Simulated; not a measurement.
# Pt₃C: single-point calculation

Pt₃C (4 atoms in the cell), computed with DFT PBE, scalar-relativistic, plane waves, PAW, no spin polarisation.

The structure was made by swapping elements on the sites of another compound; it need not be a known phase. It belongs to a series of runs on one base structure; here: ReO3 type (Pm-3m, No. 221).

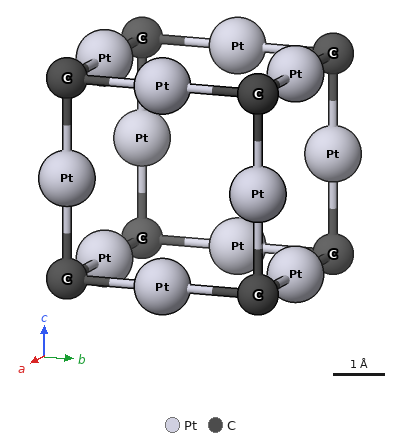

*The structure as given in the input (ball-and-stick view of the cell of the calculation, seen slightly off an axis).*

Near neighbours in the crystal (not all of them lie inside the picture): Pt has 2 C at 2.03 Å; C has 6 Pt at 2.03 Å.

Input file:
```yaml
crystal:
  lattice:
    - [4.0655782339, 0.0, 0.0]
    - [0.0, 4.0655782339, 0.0]
    - [0.0, 0.0, 4.0655782339]
  atoms:
    - { symbol: Pt, position: [0.5, 0.0, 0.0] }
    - { symbol: Pt, position: [0.0, 0.5, 0.0] }
    - { symbol: Pt, position: [0.0, 0.0, 0.5] }
    - { symbol: C, position: [0.0, 0.0, 0.0] }
basis:
  ecutwfc: 420
kpoints:
  mp_grid: { grid: [4, 4, 4] }
hamiltonian:
  xc: pbe
scf:
  occupations: { method: gaussian, width: 0.1 }
  lower_state_search: "off"
output:
  forces: true
  stress: true
  eigenvalues: true
```

Hardware: 1 thread of Intel Xeon (Granite Rapids), 192 GiB of memory available, shared host.

Launched with:
```bash
dft run input.yaml --threads 1 --pin off --max-ram 2560MiB --backend cpu --events-out ev --progress --plain --runs-dir out
```

Log:
```
Engine: dft, x86_64-unknown-linux-gnu
Pseudopotentials: kind: paw
Pseudopotential: Pt, paw, valence charge 18, recommended cutoff 420 eV (normal), Pt.paw
Pseudopotential: C, paw, valence charge 4, recommended cutoff 420 eV (normal), C.paw
Functional definition: PBE
  parameter kappa = 0.804
  parameter beta = 0.06672455060314922
  exchange = pbe_x(kappa = kappa, mu = beta*pi^2/3)
  correlation = pbe_c(beta = beta)
Crystal: 4 atoms, lattice volume = 67.200 Å³
Basis set: ecut = 420 eV, 1357 PW (Γ), exchange–correlation on 60×60×60 points (8 copies of the dense FFT grid, shifted against one another)
Bands: 35, of which v1, the nominal top of the filled ones, is band 29 counted from 1 (28 counted from 0)
Symmetry: 48 space group operations
Space group: Pm-3m (ITA 221), of the structure as read, at distance tolerance 4.1e-5 Å
k-points: 10 of 64
Non-local potential: Pt, projectors of the file, l = 0: 3, l = 1: 2, l = 2: 2, l = 3: 1
Non-local potential: C, projectors of the file, l = 0: 2, l = 1: 2, l = 2: 1
PAW form: soft (Blöchl's): semilocal exchange-correlation on the pseudo side does not see the compensation charge
PAW one-centre angular grid: Pt, 590 points (default); XC on 64 Gauss nodes
PAW one-centre angular grid: C, 110 points (default); XC on 64 Gauss nodes
Initial density: superposition of atomic densities (neutral atoms: chi_scale 0, normalization atom), corrected by the library's trained network
Initial wavefunctions: pseudopotential atomic-orbital guess
Functional: x = pbe(κ = 0.804, μ = 0.2195149727645171), c = pbe(β = 0.06672455060314922)
SCF iter   1: F=—  HF=-37817.807095 eV  |F-HF|=—  |Δ(HF+E_count)|=         —  Δρ=7.12e-3  dr2=3.83e-2  ethr=1.77e-3  ⟨swp⟩=5.9  Hψ=1364  notcnv=0
preconditioner: auto → LDOS  [insulator: Δε(μ)=0.288 eV  Ē_g=8.496 eV  σ=0.100 eV  W_gap=0.67  n_scr=18 (ndim 8)  ℏωp=26.4 eV  f_vac=0.073  D(μ)=1.98/eV (n_scr^D=18)  ε∞_Penn≈10.7  β→1.0]
SCF iter   2: F=—  HF=-37817.803022 eV  |F-HF|=—  |Δ(HF+E_count)|=   4.07e-3  Δρ=2.95e-3  dr2=7.30e-3  ethr=6.60e-5  ⟨swp⟩=2.2  Hψ=607  notcnv=0  defer=4
SCF iter   3: F=—  HF=-37817.802234 eV  |F-HF|=—  |Δ(HF+E_count)|=   7.89e-4  Δρ=2.47e-3  dr2=4.72e-3  ethr=1.26e-5  ⟨swp⟩=2.0  Hψ=588  notcnv=0  defer=4
SCF iter   4: F=—  HF=-37817.800763 eV  |F-HF|=—  |Δ(HF+E_count)|=   1.47e-3  Δρ=2.13e-4  dr2=9.86e-6  ethr=8.14e-6  ⟨swp⟩=2.1  Hψ=509  notcnv=0  defer=4
SCF iter   5: F=—  HF=-37817.800760 eV  |F-HF|=—  |Δ(HF+E_count)|=   3.92e-6  Δρ=2.77e-5  dr2=3.29e-7  ethr=1.70e-8  ⟨swp⟩=2.0  Hψ=572  notcnv=0  defer=4
SCF iter   6: F=-37817.800760 eV  HF=-37817.800760 eV  |F-HF|=5.02e-10  |Δ(HF+E_count)|=   5.31e-8  Δρ=7.79e-6  dr2=2.43e-8  ethr=1.72e-10  ⟨swp⟩=8.6  Hψ=1544  notcnv=0
SCF 1 converged in 6 iterations: F = -37817.800760 eV  dr2 = 2.43e-8
  greatest PAW one-centre occupation: 1.000 electrons in one spin orbital (limit 2), on the Pt atom at site 2 (counted from 0), in its partial waves of l = 0
```

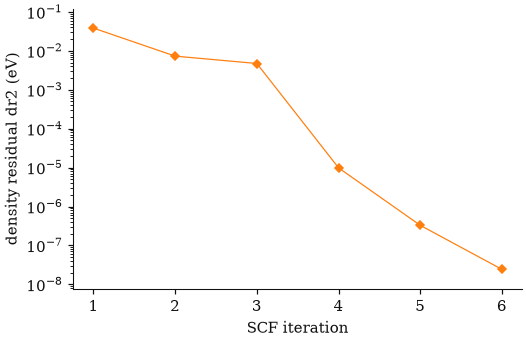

*Convergence of the self-consistent field: density residual dr2 against the SCF iteration.*

The residual falls at every step.

```
SCF converged after 6 iterations
Free energy (F): -37817.800760 eV
Harris-Foulkes:  -37817.800760 eV  (|F-HF|=5.02e-10)
Internal energy: -37817.790642 eV  (E = F + TS)
E sigma→0 (E₀):  -37817.795701 eV
Entropy (-TS):   -0.010117 eV (-2.529 meV/atom)
Fermi energy:    15.695133 eV
--- Per-component energies (eV) ---
  E_band       = -774.229147
  E_kinetic    = 2002.062235
  E_local      = -6656.539388  (includes V_loc(G=0)·N_el)
  E_nonlocal   = 627.979542
  E_hartree    = 2544.965832
  E_xc         = -831.481250
  E_vxc        = -965.382456  (∫ρ·V_xc dr)
  E_paw        = -28461.617872  (= ΣΔE_a)
  E_vpaw       = -872.284613  (= ΣTr[D̂ρ^β])
  E_aug_tail   = 0.000647  (compensation charges beyond the density's cutoff)
  E_ewald      = -7043.160390
  E_smearing   = -0.010117  (= −TS)
  E_closure    = 0.000000  (closes the sum)
  Σ components = -37817.800760   (vs F -37817.800760, Δ=0.00e0)
--- Forces (eV/Å), atoms counted from 1 ---
  atom   1  Pt     0.00000000    -0.00000000     0.00000000
  atom   2  Pt     0.00000000     0.00000000     0.00000000
  atom   3  Pt     0.00000000    -0.00000000     0.00000000
  atom   4  C     -0.00000000    -0.00000000     0.00000000
  max |Σ_I F_I| component: 1.11e-28 eV/Å
--- Stress (GPa, compression-positive) ---
        3.406467      -0.000000       0.000000
        0.000000       3.406467       0.000000
        0.000000       0.000000       3.406467
  P = ⅓ Tr σ = 3.4065 GPa (34.065 kbar)
--- Band table (eV; the first three rows and the last of 10) ---
  k-point 0: bands = ["-82.7595", "-82.7388", "-82.7388", "-37.5757", "-37.5757", "-37.5757", "-36.7312", "-36.7312", "-36.7312", "-36.7160", "-36.7160", "-36.7160", "0.0751", "9.6269", "10.0129", "10.0129", "10.0129", "11.2608", "11.2608", "11.9203", "11.9203", "11.9203", "13.3780", "13.3780", "13.8732", "13.8732", "13.8732", "15.4294", "15.4294", "15.4294", "15.6317", "21.8912", "21.8912", "21.9301", "22.0906"]
  k-point 1: bands = ["-82.7569", "-82.7415", "-82.7388", "-37.5720", "-37.5720", "-37.5688", "-36.7401", "-36.7313", "-36.7313", "-36.7198", "-36.7198", "-36.7168", "0.5283", "9.0533", "9.9518", "9.9518", "10.1090", "10.1721", "11.3885", "11.7329", "11.7329", "11.7810", "13.3958", "13.6927", "13.8823", "13.8823", "14.3220", "15.0980", "15.4304", "15.6617", "15.6617", "20.3988", "21.7193", "22.0358", "22.9346"]
  k-point 2: bands = ["-82.7526", "-82.7457", "-82.7388", "-37.5682", "-37.5682", "-37.5616", "-36.7491", "-36.7316", "-36.7316", "-36.7235", "-36.7235", "-36.7175", "1.1143", "7.3165", "9.8980", "9.8980", "10.2139", "10.8084", "11.5580", "11.5580", "11.8078", "12.6506", "13.2803", "13.3907", "13.5051", "13.8708", "13.8708", "14.2174", "15.4314", "15.9108", "15.9108", "20.4726", "21.5441", "22.0316", "24.8092"]
  k-point 9: bands = ["-82.7457", "-82.7457", "-82.7457", "-37.7756", "-37.4523", "-37.4523", "-36.8236", "-36.8236", "-36.8236", "-36.6413", "-36.6413", "-36.6413", "3.8879", "6.1452", "6.1452", "6.1452", "11.1284", "12.1127", "12.1127", "12.1127", "12.2196", "12.2196", "12.2196", "14.4538", "14.4538", "15.3203", "15.3203", "15.3203", "17.0609", "17.0609", "17.0609", "18.0965", "18.0965", "18.0965", "24.3999"]
```

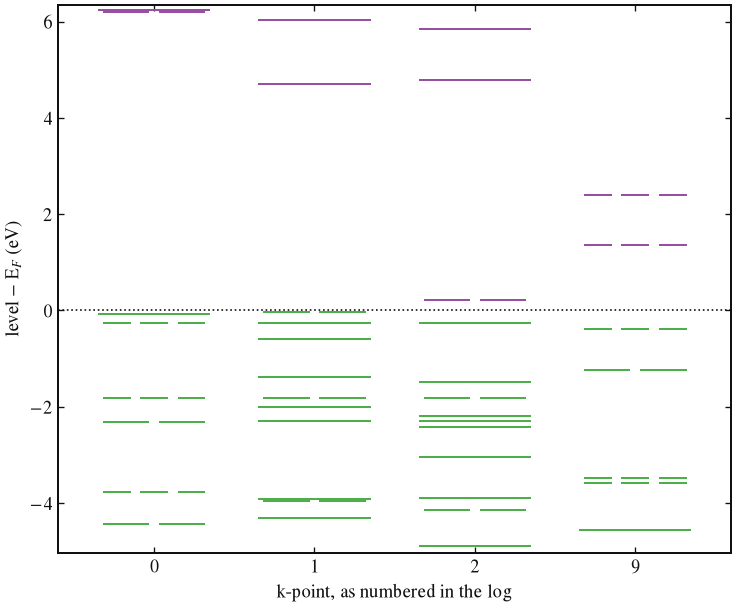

*Kohn–Sham levels near the Fermi level (dotted) at the few k-points that the log prints; levels within 0.02 eV of each other stand side by side.*

The system is metallic on the full mesh.

Summary:

| quantity | value |
| --- | --- |
| outcome | converged |
| space group (tolerance 0.01 Å) | Pm-3m (221) |
| electrons treated | 58 |
| free energy | −37817.8008 eV |
| Fermi energy | 15.695 eV |
| gap on the k-point mesh | none (metallic) |
| pressure | 3.41 GPa |
| largest force (length of the vector) | under 0.001 eV/Å |
| wall time | 0.75 s |
| peak memory | 0.35 GiB |

Notes:

Spin–orbit coupling is left out, which matters for Pt.
